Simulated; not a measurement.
# Scatterers in a linear C chain, part 3 of 5

Which defect blocks the current most, and in which spin?

DFT LDA, plane waves, PAW; relaxation of a chain's period (the session's first sound run).

So far, conductance of the junction (G₀): step 4 (transmission, 16 atoms, spin none, defect one atom moved …) 0.984.

### Step 6. Relaxing the junction, 16 atoms, spin collinear, defect one C replaced by Ni

This step: DFT LDA, plane waves, PAW; relaxation of a junction in a chain, ends held.

System of this step: linear C chain, one C replaced by Ni. The cell holds 16 atoms: 15 C and 1 Ni. Cell: a = 7.500 Å, b = 7.500 Å, c = 21.271 Å, α = 90.0°, β = 90.0°, γ = 90.0°. Regions: held atoms, 7 atoms (7 C); free atoms, 9 atoms (8 C and 1 Ni). Vacuum lies along a and b. The structure's axis is c.

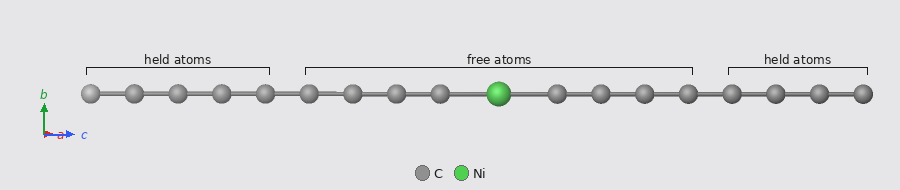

The cell of this step (carbon grey, nickel green). Some periodic images of atoms are drawn too.

9 atoms at the defect are free to relax, while 7 stay where the perfect chain has them, so that the ends still repeat as a lead.

File input.yaml:

```yaml
crystal:
  lattice:
    - [7.5, 0.0, 0.0]
    - [0.0, 7.5, 0.0]
    - [0.0, 0.0, 21.2707574276]
  atoms:
    - { symbol: C, position: [0.5, 0.5, 0.0] }
    - { symbol: C, position: [0.5, 0.5, 0.059961303] }
    - { symbol: C, position: [0.5, 0.5, 0.119922607] }
    - { symbol: C, position: [0.5, 0.5, 0.17988391] }
    - { symbol: C, position: [0.5, 0.5, 0.239845214] }
    - { symbol: C, position: [0.5, 0.5, 0.299806517] }
    - { symbol: C, position: [0.5, 0.5, 0.35976782] }
    - { symbol: C, position: [0.5, 0.5, 0.419729124] }
    - { symbol: Ni, position: [0.5, 0.5, 0.5], spin: 1.0 }
    - { symbol: C, position: [0.5, 0.5, 0.580270876] }
    - { symbol: C, position: [0.5, 0.5, 0.64023218] }
    - { symbol: C, position: [0.5, 0.5, 0.700193483] }
    - { symbol: C, position: [0.5, 0.5, 0.760154786] }
    - { symbol: C, position: [0.5, 0.5, 0.82011609] }
    - { symbol: C, position: [0.5, 0.5, 0.880077393] }
    - { symbol: C, position: [0.5, 0.5, 0.940038697] }
magnetization:
  spin_polarized: true
kpoints:
  mp_grid: { grid: [1, 1, 3] }
scf:
  occupations: { method: fermi_dirac, width: 0.05 }
hamiltonian:
  xc: lda
relax:
  constraints: [{ sites: [0, 1, 2, 3, 13, 14, 15] }]
  f_tol: 0.03
  max_steps: 40
```

Command:

```console
dft run input.yaml --threads 4 --pin off --max-ram 8192MiB --backend cpu --events-out ev --progress --plain --runs-dir out
```

Numbers of over 12 decimals in the logs are rounded to 6 here.

Output:

```text
[...]
Crystal: 16 atoms, lattice volume = 1196.480 Å³
Basis set: ecut = 420 eV, 23447 PW (Γ)
Bands: 56, of which v1, the nominal top of the filled ones, is band 39 counted from 1 (38 counted from 0)
Symmetry: 16 space group operations
[...]
k-points: 2 of 3
[...]
Starting moments: Σ|m| = 1 μB on 1 of 16 sites
[...]
SCF iter   1: F=—  HF=-9409.381175 eV  |F-HF|=—  |Δ(HF+E_count)|=         —  Δρ=3.14e-2 (↑2.72e-2 ↓3.14e-2)  dr2=4.07e1  dr2_m=4.83e-1  M=1.791 μB ∫|m|=1.810 μB  β_m=0.30  ethr=3.10e-3  ⟨swp⟩=6.8  Hψ=1076  notcnv=0  defer=5
[...]
spin=Collinear: LDOS preconditioning applied to the charge; magnetization (m = ρ↑ − ρ↓) channel mixes plain (no charge-response kernel on spin).
SCF iter   2: F=—  HF=-9402.022991 eV  |F-HF|=—  |Δ(HF+E_count)|=    7.36e0  Δρ=1.91e-2 (↑1.78e-2 ↓1.91e-2)  dr2=1.86e1  dr2_m=6.92e-2  M=1.723 μB ∫|m|=1.737 μB  β_m=0.57  ethr=3.10e-3  ⟨swp⟩=2.0  Hψ=428  notcnv=0  defer=40
[...]
SCF iter  16: F=-9396.081080 eV  HF=-9396.081080 eV  |F-HF|=2.73e-10  |Δ(HF+E_count)|=   9.59e-9  Δρ=3.40e-7 (↑1.49e-7 ↓3.40e-7)  dr2=7.25e-10  dr2_m=4.98e-10  M=0.183 μB ∫|m|=0.387 μB  ethr=2.69e-11  ⟨swp⟩=1.0  Hψ=468  notcnv=0
SCF 1 converged in 16 iterations: F = -9396.081080 eV  dr2 = 7.25e-10
[...]
relax step   1: F+E_penalty+E_count = -9396.08107984 eV  Δ(F+E_penalty+E_count) = +0.000e0 eV  max|allowed force component| = 1.212e0 eV/Å  Δτ_max = 0.0000 Å  (16 SCF iters, dr2 threshold 2.25e-5 eV, accepted)
[...]
Starting moments: Σ|m| = 1 μB on 1 of 16 sites; this step starts from the density that it was given
[...]
SCF iter   1: F=—  HF=-9396.113391 eV  |F-HF|=—  |Δ(HF+E_count)|=         —  Δρ=7.47e-4 (↑7.47e-4 ↓5.68e-4)  dr2=1.54e-2  dr2_m=5.48e-4  M=0.198 μB ∫|m|=0.406 μB  β_m=0.65  ethr=1.98e-5  ⟨swp⟩=2.0  Hψ=664  notcnv=0  defer=34
[...]
spin=Collinear: Resta preconditioning applied to the charge; magnetization (m = ρ↑ − ρ↓) channel mixes plain (no charge-response kernel on spin).
SCF iter   2: F=—  HF=-9396.117551 eV  |F-HF|=—  |Δ(HF+E_count)|=   4.16e-3  Δρ=9.39e-4 (↑5.73e-4 ↓9.39e-4)  dr2=9.99e-2  dr2_m=7.48e-4  M=0.217 μB ∫|m|=0.422 μB  β_m=0.23  ethr=1.98e-5  ⟨swp⟩=2.0  Hψ=404  notcnv=0  defer=34  recentre
[...]
SCF iter  14: F=-9396.109566 eV  HF=-9396.109568 eV  |F-HF|=2.01e-6  |Δ(HF+E_count)|=   1.16e-6  Δρ=1.15e-5 (↑2.30e-6 ↓1.15e-5)  dr2=2.15e-6  dr2_m=2.89e-7  M=0.205 μB ∫|m|=0.434 μB  ethr=2.18e-9  ⟨swp⟩=1.0  Hψ=468  notcnv=0
SCF 2 converged in 14 iterations: F = -9396.109566 eV  dr2 = 2.15e-6
relax step   2: F+E_penalty+E_count = -9396.10956618 eV  Δ(F+E_penalty+E_count) = -2.849e-2 eV  max|allowed force component| = 6.204e-1 eV/Å  Δτ_max = 0.0114 Å  (14 SCF iters, dr2 threshold 9.18e-5 eV, accepted)
SCF iter   1: F=—  HF=-9396.120142 eV  |F-HF|=—  |Δ(HF+E_count)|=         —  Δρ=6.90e-4 (↑6.90e-4 ↓4.85e-4)  dr2=1.41e-2  dr2_m=6.19e-4  M=0.221 μB ∫|m|=0.453 μB  β_m=0.65  ethr=1.15e-4  ⟨swp⟩=4.5  Hψ=505  notcnv=0  defer=34
[...]
SCF iter  19: F=-9396.116901 eV  HF=-9396.116902 eV  |F-HF|=6.14e-7  |Δ(HF+E_count)|=   2.07e-8  Δρ=6.46e-6 (↑6.43e-7 ↓6.46e-6)  dr2=6.58e-7  dr2_m=1.04e-7  M=0.228 μB ∫|m|=0.481 μB  ethr=3.30e-10  ⟨swp⟩=1.0  Hψ=464  notcnv=0
SCF 3 converged in 19 iterations: F = -9396.116901 eV  dr2 = 6.58e-7
relax step   3: F+E_penalty+E_count = -9396.11690102 eV  Δ(F+E_penalty+E_count) = -7.335e-3 eV  max|allowed force component| = 6.235e-2 eV/Å  Δτ_max = 0.0110 Å  (19 SCF iters, dr2 threshold 2.41e-5 eV, accepted)
SCF iter   1: F=—  HF=-9396.117327 eV  |F-HF|=—  |Δ(HF+E_count)|=         —  Δρ=5.31e-5 (↑5.31e-5 ↓4.77e-5)  dr2=2.10e-4  dr2_m=2.44e-6  M=0.227 μB ∫|m|=0.480 μB  β_m=0.65  ethr=1.28e-6  ⟨swp⟩=4.0  Hψ=406  notcnv=0  defer=34
[...]
SCF iter  15: F=-9396.116977 eV  HF=-9396.116977 eV  |F-HF|=1.08e-9  |Δ(HF+E_count)|=  1.84e-10  Δρ=2.47e-7 (↑6.98e-8 ↓2.47e-7)  dr2=1.14e-9  dr2_m=9.70e-11  M=0.226 μB ∫|m|=0.479 μB  ethr=1.51e-11  ⟨swp⟩=1.2  Hψ=465  notcnv=0
SCF 4 converged in 15 iterations: F = -9396.116977 eV  dr2 = 1.14e-9
relax step   4: F+E_penalty+E_count = -9396.11697728 eV  Δ(F+E_penalty+E_count) = -7.626e-5 eV  max|allowed force component| = 2.750e-3 eV/Å  Δτ_max = 0.0007 Å  (15 SCF iters, accepted)
SCF converged after 15 iterations
Magnetization: 0.2265 μB (39.1132 up, 38.8868 down)
Absolute magnetization: 0.4787 μB (∫|ρ↑−ρ↓|, with the PAW one-centre terms)
[...]
Per-site moments (μB) at R_I (Å): [(0.00252003, 0.526112), (-0.00443159, 0.526112), (0.00263963, 0.526112), (-0.00471748, 0.525139), (0.00293123, 0.519981), (-0.00514042, 0.519981), (0.00390049, 0.521217), (-0.00670608, 0.521217), (0.257214, 0.713427), (-0.00670608, 0.521217), (0.00390049, 0.521217), (-0.00514042, 0.519981), (0.00293123, 0.519981), (-0.00471748, 0.525139), (0.00263963, 0.526112), (-0.00443159, 0.526112)]
Free energy (F): -9396.116977 eV
[...]
Internal energy: -9396.044547 eV  (E = F + TS)
E sigma→0 (E₀):  -9396.080762 eV
Entropy (-TS):   -0.072430 eV (-4.527 meV/atom)
Fermi energy:    -4.058619 eV
[...]
--- Forces (eV/Å), atoms counted from 1 ---
  atom   1  C      0.00000000    -0.00000000     0.00000000
  atom   2  C     -0.00000000     0.00000000    -0.14822680
  atom   3  C      0.00000000     0.00000000     0.33398159
  atom   4  C      0.00000000     0.00000000    -0.77127748
  atom   5  C     -0.00000000     0.00000000     0.00055426
  atom   6  C      0.00000000     0.00000000    -0.00106670
  atom   7  C      0.00000000     0.00000000     0.00274989
  atom   8  C     -0.00000000     0.00000000    -0.00117474
  atom   9  Ni    -0.00000000    -0.00000000     0.00000000
  atom  10  C      0.00000000     0.00000000     0.00117474
  atom  11  C     -0.00000000     0.00000000    -0.00274989
  atom  12  C     -0.00000000     0.00000000     0.00106670
  atom  13  C      0.00000000     0.00000000    -0.00055426
  atom  14  C     -0.00000000     0.00000000     0.77127748
  atom  15  C     -0.00000000     0.00000000    -0.33398159
  atom  16  C      0.00000000     0.00000000     0.14822680
  max |Σ_I F_I| component: 2.78e-17 eV/Å
--- Relaxed structure (4 steps of the walk, 4 accepted, 0 SCFs on fresh bases) ---
  F+E_penalty+E_count = -9396.11697728 eV   max|allowed force component| = 2.750e-3 eV/Å
  atoms:
    - { symbol: C, position: [0.5, 0.5, 0.0] }
    - { symbol: C, position: [0.5, 0.5, 0.059961] }
    - { symbol: C, position: [0.5, 0.5, 0.119923] }
    - { symbol: C, position: [0.5, 0.5, 0.179884] }
    - { symbol: C, position: [0.5, 0.5, 0.239734] }
    - { symbol: C, position: [0.5, 0.5, 0.298997] }
    - { symbol: C, position: [0.5, 0.5, 0.359287] }
    - { symbol: C, position: [0.5, 0.5, 0.418690] }
    - { symbol: Ni, position: [0.5, 0.5, 0.500000] }
    - { symbol: C, position: [0.5, 0.5, 0.581310] }
    - { symbol: C, position: [0.5, 0.5, 0.640713] }
    - { symbol: C, position: [0.5, 0.5, 0.701003] }
    - { symbol: C, position: [0.5, 0.5, 0.760266] }
    - { symbol: C, position: [0.5, 0.5, 0.820116] }
    - { symbol: C, position: [0.5, 0.5, 0.880077] }
    - { symbol: C, position: [0.5, 0.5, 0.940039] }
```

It took 38 s on 4 threads of Arm Neoverse V1, shared host; peak memory 1.7 GiB; 2.4 min of CPU time.

The steps of the relaxation:

```csv
step,energy less that of the first step (eV),largest force component (eV/Å)
1,0.0000,1.2120
2,-0.0285,0.6204
3,-0.0358,0.0623
4,-0.0359,0.0027
```

The run keeps the 16 symmetry operations that it works with, so distortions that break them were not tested.

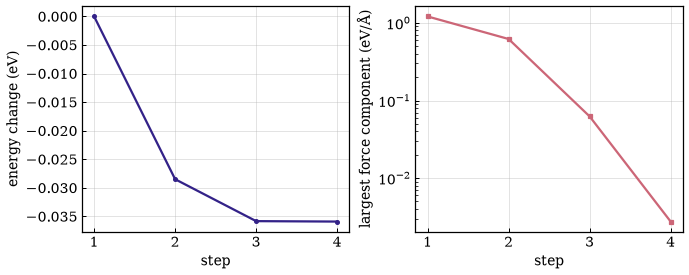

Energy and largest force along the relaxation.

The atoms that moved most (Å):

```csv
atom,dx,dy,dz,length
C10,0.000,0.000,0.022,0.022
C8,0.000,0.000,-0.022,0.022
C12,0.000,0.000,0.017,0.017
C6,0.000,0.000,-0.017,0.017
C11,0.000,0.000,0.010,0.010
C7,0.000,0.000,-0.010,0.010
```

This step gave:

```
energy at zero smearing : -9396.0808 eV
total moment            : 0.2265 μB
absolute moment         : 0.4787 μB
```

Site moment by atom:

```csv
atom,site moment (μB)
C1,0.003
C2,-0.004
C3,0.003
C4,-0.005
C5,0.003
C6,-0.005
C7,0.004
C8,-0.007
Ni9,0.257
C10,-0.007
C11,0.004
C12,-0.005
C13,0.003
C14,-0.005
C15,0.003
C16,-0.004
```

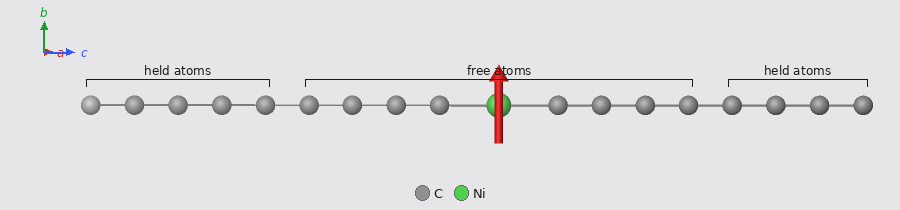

Site moment as arrows, the longest 0.257 μB. Up and down stand for the sign. Arrows give size and sign along the axis of quantisation, drawn up and down the page. Some periodic images of atoms are drawn too.

The largest force component on a free atom ends at 0.003 eV/Å, under the limit of 0.03. Ni ends nearest to C at 1.73 Å and C at 1.73 Å; its sphere holds +0.26 μB.

### Step 7. Transmission, 16 atoms, spin collinear, defect one C replaced by Ni

This step: DFT LDA, plane waves, PAW; transmission of a junction in a chain.

The transmission is computed for this geometry, now with spin, unlike the transmission run before, since moments are present or seeded here.

File input.yaml:

```yaml
crystal:
  lattice:
    - [7.5, 0.0, 0.0]
    - [0.0, 7.5, 0.0]
    - [0.0, 0.0, 21.2707574276]
  atoms:
    - { symbol: C, position: [0.5, 0.5, 0.0] }
    - { symbol: C, position: [0.5, 0.5, 0.059961303] }
    - { symbol: C, position: [0.5, 0.5, 0.119922607] }
    - { symbol: C, position: [0.5, 0.5, 0.17988391] }
    - { symbol: C, position: [0.5, 0.5, 0.2397343873] }
    - { symbol: C, position: [0.5, 0.5, 0.2989969172] }
    - { symbol: C, position: [0.5, 0.5, 0.3592867056] }
    - { symbol: C, position: [0.5, 0.5, 0.4186901989] }
    - { symbol: Ni, position: [0.5, 0.5, 0.5], spin: 0.38 }
    - { symbol: C, position: [0.5, 0.5, 0.5813098011] }
    - { symbol: C, position: [0.5, 0.5, 0.6407132944] }
    - { symbol: C, position: [0.5, 0.5, 0.7010030828] }
    - { symbol: C, position: [0.5, 0.5, 0.7602656127] }
    - { symbol: C, position: [0.5, 0.5, 0.82011609] }
    - { symbol: C, position: [0.5, 0.5, 0.880077393] }
    - { symbol: C, position: [0.5, 0.5, 0.940038697] }
magnetization:
  spin_polarized: true
kpoints:
  mp_grid: { grid: [1, 1, 6] }
scf:
  occupations: { method: fermi_dirac, width: 0.05 }
hamiltonian:
  xc: lda
output:
  transmission:
    e_range: [-2, 2]
    de: 0.035
    kmesh: [1, 1]
    reduced_basis: true
    leads: [[15, 0]]
  dos: { projected: true, e_range: [-4, 3] }
  write_potential: true
  write_density: true
  volumetric_format: npy
```

Output:

```text
[...]
Crystal: 16 atoms, lattice volume = 1196.480 Å³
Basis set: ecut = 420 eV, 23447 PW (Γ)
Bands: 56, of which v1, the nominal top of the filled ones, is band 39 counted from 1 (38 counted from 0)
Symmetry: 16 space group operations
[...]
k-points: 4 of 6
[...]
Starting moments: Σ|m| = 0.38 μB on 1 of 16 sites
[...]
SCF iter   1: F=—  HF=-9410.167235 eV  |F-HF|=—  |Δ(HF+E_count)|=         —  Δρ=3.91e-2 (↑2.84e-2 ↓3.91e-2)  dr2=4.27e1  dr2_m=3.69e0  M=1.940 μB ∫|m|=2.012 μB  β_m=0.30  ethr=3.10e-3  ⟨swp⟩=6.8  Hψ=2162  notcnv=0  defer=11
[...]
SCF iter  17: F=-9396.113729 eV  HF=-9396.113729 eV  |F-HF|=4.17e-10  |Δ(HF+E_count)|=   1.84e-9  Δρ=1.48e-7 (↑9.18e-8 ↓1.48e-7)  dr2=7.00e-10  dr2_m=2.18e-11  M=0.226 μB ∫|m|=0.650 μB  ethr=5.76e-12  ⟨swp⟩=1.8  Hψ=1224  notcnv=0
SCF 1 converged in 17 iterations: F = -9396.113729 eV  dr2 = 7.00e-10
[...]
transmission: 54 of 324 steps passed
transmission: 81 of 324 steps passed
[...]
transmission: 324 of 324 steps passed
[...]
SCF converged after 17 iterations
Magnetization: 0.2260 μB (39.1130 up, 38.8870 down)
Absolute magnetization: 0.6505 μB (∫|ρ↑−ρ↓|, with the PAW one-centre terms)
[...]
Per-site moments (μB) at R_I (Å): [(0.00302553, 0.526112), (-0.00797115, 0.526112), (0.00312857, 0.526112), (-0.00826868, 0.525139), (0.00335376, 0.519981), (-0.00857428, 0.519981), (0.00437086, 0.521217), (-0.010297, 0.521217), (0.322325, 0.713427), (-0.010297, 0.521217), (0.00437086, 0.521217), (-0.00857428, 0.519981), (0.00335376, 0.519981), (-0.00826868, 0.525139), (0.00312857, 0.526112), (-0.00797115, 0.526112)]
Free energy (F): -9396.113729 eV
[...]
Internal energy: -9396.040320 eV  (E = F + TS)
E sigma→0 (E₀):  -9396.077025 eV
Entropy (-TS):   -0.073409 eV (-4.588 meV/atom)
Fermi energy:    -4.151255 eV
[...]
--- Band table (eV; the first three rows and the last of 8) ---
  k-point 0 ↑: bands = [... 35 lower, -5.2720, -4.6413, -4.6362, -4.5066, -3.5214, -3.5214, -2.7216, -2.7216, ... 13 higher]
  k-point 1 ↑: bands = [... 35 lower, -5.0327, -4.6413, -4.6362, -4.5066, -3.6637, -3.6637, -2.5794, -2.5794, ... 13 higher]
  k-point 2 ↑: bands = [... 35 lower, -4.7379, -4.6413, -4.6362, -4.5066, -3.9342, -3.9342, -2.3209, -2.3209, ... 13 higher]
  k-point 3 ↓: bands = [... 35 lower, -4.4491, -4.2933, -4.2553, -4.2520, -4.1496, -4.1496, -2.1632, -2.1632, ... 13 higher]
--- Transmission ---
  basis      : 497 plane waves across, 27 finite elements along
  points     : 1, standing for a mesh of 1 x 1
[...]
filled         : 82.8 meV over the level at which it is neutral
    channels       : 2.000000e0 up, 2.000000e0 down
[...]
junction   : crystal 0 to crystal 0, 0.11 to 20.10 Å
    transmission   : 1.164768e0 up, 1.509485e0 down
    error estimate : 1.661679e-4 up, 1.999741e-4 down from the reduction of the transverse basis, at the most 2.440165e-4 at -1.755000 eV
    conductance    : 1.8366e14 S/m² at 300 K (1.8360e14 on every other energy)
[...]
resistance     : 1.6404e-3 Ω µm² beyond half of each lead's own
```

Elapsed: 46 s, on 4 threads; peak memory 2.1 GiB; 2.8 min of CPU time.

This step gave:

```yaml
energy_at_zero_smearing: -9396.0770 eV
total_moment: 0.2260 μB
absolute_moment: 0.6505 μB
transmission_at_the_energy_nearest_the_fermi_level_spin_up: 1.165
transmission_at_the_energy_nearest_the_fermi_level_spin_down: 1.509
channels_at_the_energy_nearest_the_fermi_level_spin_up: 2
channels_at_the_energy_nearest_the_fermi_level_spin_down: 2
step_of_the_lead_s_hamiltonian: 33.5 meV
conductance_of_the_junction: 1.333 G₀
```

Table of transmission by energy, zero at the Fermi level:

```csv
energy (eV),spin up,spin down
-2.0000,1.73,1.25
-1.7550,1.96,1.64
-1.6150,2.00,1.81
-1.5100,1.99,1.90
-1.2650,1.90,2.00
-1.1950,1.86,2
-0.9850,1.75,1.98
-0.7400,1.61,1.92
-0.4950,1.47,1.82
-0.2500,1.32,1.69
-0.0050,1.16,1.51
0.2400,1.02,1.30
0.4850,0.885,1.10
0.7650,0.768,0.915
1.0100,0.695,0.798
1.2550,0.647,0.720
1.5000,0.621,0.676
1.7450,0.613,0.658
```

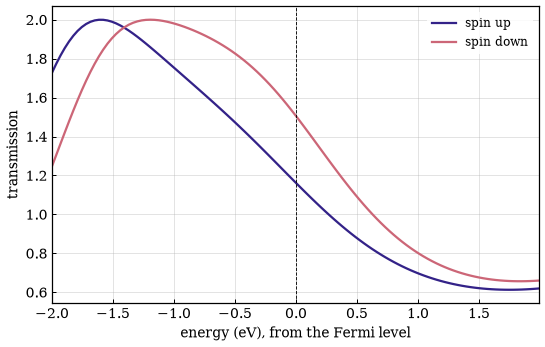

Transmission, plotted against energy.

Open channels of the lead against energy, zero at the Fermi level:

```csv
energy (eV),spin up,spin down
-2.000,2,2
-1.510,2,2
-0.985,2,2
-0.495,2,2
-0.005,2,2
0.485,2,2
1.010,2,2
1.500,2,2
```

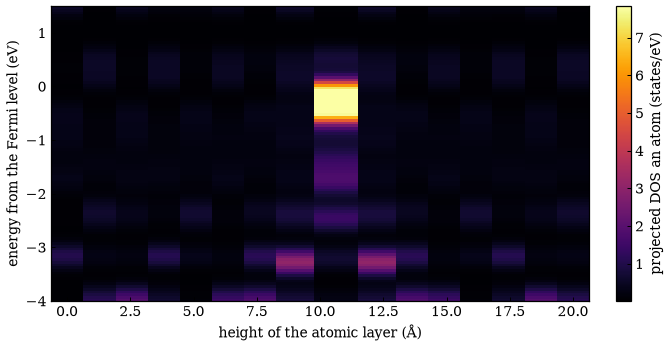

Projected DOS an atom over height of the atomic layer and energy from the Fermi level. Layers: C C C C C C C C Ni C C C C C C C (hydrogen named only where alone); broadened by a Gaussian of 0.15 eV, since few k-points sample the long cell.

The conductance is 1.33 G₀, with 2 spin-up and 2 spin-down channels open in the lead. The lead's Hamiltonian steps by 33.5 meV, which the program calls too much for a lead.

(Part 3 of 5 ends here.)

[Logs are printed without paths, hosts, clocks, repeated set-up lines and the standing remarks that a program may print on its own settings, such as how far it seeks lower states.]

[Hosts, paths, dates, database ids (printed as entryN), source tags and the programs' standing remarks are cut or masked in the printed files.]
